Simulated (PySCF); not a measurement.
**Frequency calculation of MoH$_{3}$O$_{3}$**

The run: frequency calculation of MoH$_{3}$O$_{3}$, multiplicity 2. Method and program: UKS-based PBE0, Mo def2-TZVP with ECP28, O def2-TZVP, H def2-TZVP; non-relativistic Hamiltonian with a scalar-relativistic core potential; density fitting (PySCF 2.14.0).

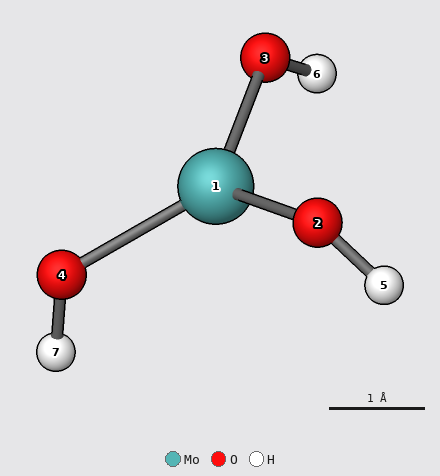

Fig. 1: The structure (ball-and-stick view, seen at a tilt; atoms are numbered from 1 in the order of the input). Sticks mark near contacts.

**Input**
```python
from pyscf import gto, scf, dft
mol = gto.M(atom='''
Mo     0.000000    -0.000000     0.008400
O      1.859828    -0.327476     0.028470
O     -0.646311     1.774396     0.028470
O     -1.213517    -1.446920     0.028470
H      2.385886    -0.420104    -0.771391
H     -0.829122     2.276290    -0.771391
H     -1.556764    -1.856186    -0.771391''',
    basis={'Mo': 'def2-TZVP', 'O': 'def2-TZVP', 'H': 'def2-TZVP'},
    ecp={'Mo': 'def2-TZVP'},
    charge=0, spin=1)
mf = dft.UKS(mol, xc='PBE0')
mf.grids.atom_grid = (75, 302)
aux = {'Mo': 'def2-universal-JKFIT', 'O': 'def2-universal-JKFIT', 'H': 'def2-universal-JKFIT'}
mf = mf.density_fit(auxbasis=aux)
mf.conv_tol = 1e-09
mf.diis_space = 10
mf.max_cycle = 60
mf.verbose = 4
mf.kernel()
```

The script is an equivalent of the set-up of the self-consistent field. The run itself was carried out by a driver, which started from the orbitals of the step before it where there was one and computed the further properties.

Machine: 4 threads of Arm Neoverse V1, 24 GiB of memory available, shared host.

Command:
```bash
OMP_NUM_THREADS=4 python axn.py task.json out
```

**Log**
```
init E= -295.58492244449
  alpha nocc = 21  HOMO = -0.216102199131971  LUMO = -0.0517497856197327
  beta  nocc = 20  HOMO = -0.215611322823307  LUMO = -0.0517532441522047
  HOMO = -0.215611322823  LUMO = -0.0517532441522  gap/eV = 4.45881
cycle= 1 E= -295.58492244449  delta_E= 1.14e-13  |g|= 1.06e-06  |ddm|= 1.14e-06
  alpha nocc = 21  HOMO = -0.216101906495714  LUMO = -0.0517494876717284
  beta  nocc = 20  HOMO = -0.215611041457752  LUMO = -0.0517529523499661
  HOMO = -0.215611041458  LUMO = -0.05175295235  gap/eV = 4.45881
Extra cycle  E= -295.584922444489  delta_E= 9.09e-13  |g|= 2.25e-06  |ddm|= 1.87e-06
converged SCF energy = -295.584922444489  <S^2> = 1.7545549  2S+1 = 2.8316461
```

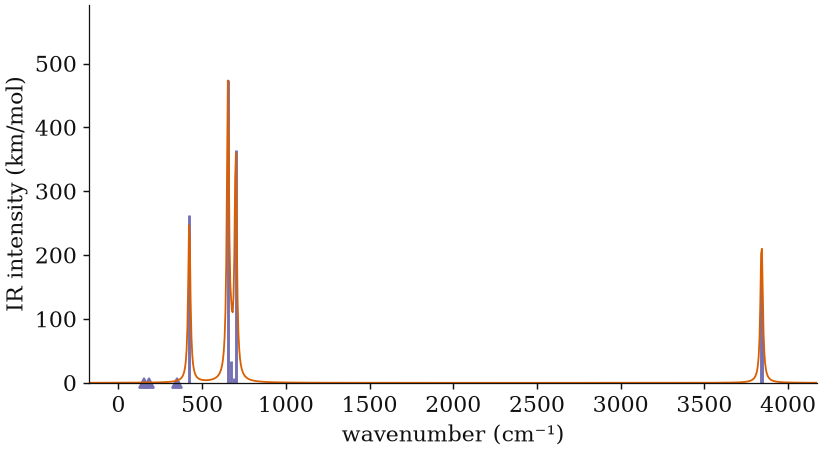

Fig. 2: Harmonic infrared spectrum, unscaled: sticks (degenerate modes added up, dark ones marked on the axis) with a Lorentzian envelope of 16 cm⁻¹ full width, scaled to the tallest stick. 15 modes from 154 to 3845 cm⁻¹, none imaginary. The strongest line is at 654 cm⁻¹ (474 km/mol). All modes, in cm⁻¹ (km/mol): 154 (0.5), 180 (0.1), 180 (0.1), 349 (0.0), 423 (132), 423 (132), 654 (237), 654 (237), 673 (34), 689 (7.1), 701 (182), 701 (182), 3841 (86), 3841 (86), 3845 (69).

**Summary**

| quantity | value |
| --- | --- |
| outcome | converged |
| total energy | −295.584922 hartree |
| ⟨S²⟩ | 1.755 |
| zero-point energy | 0.039432 hartree |
| dipole moment | 3.44 D |
| wavenumbers, lowest and highest | 154 and 3845 cm⁻¹ |
| wall time | 2.7 min (CPU time 8.6 min) |
| peak memory | 2.4 GiB |

Checks after the run noted: spin contamination. ⟨S²⟩ is 1.75 against 0.75 for a pure state: the solution is spin-contaminated.
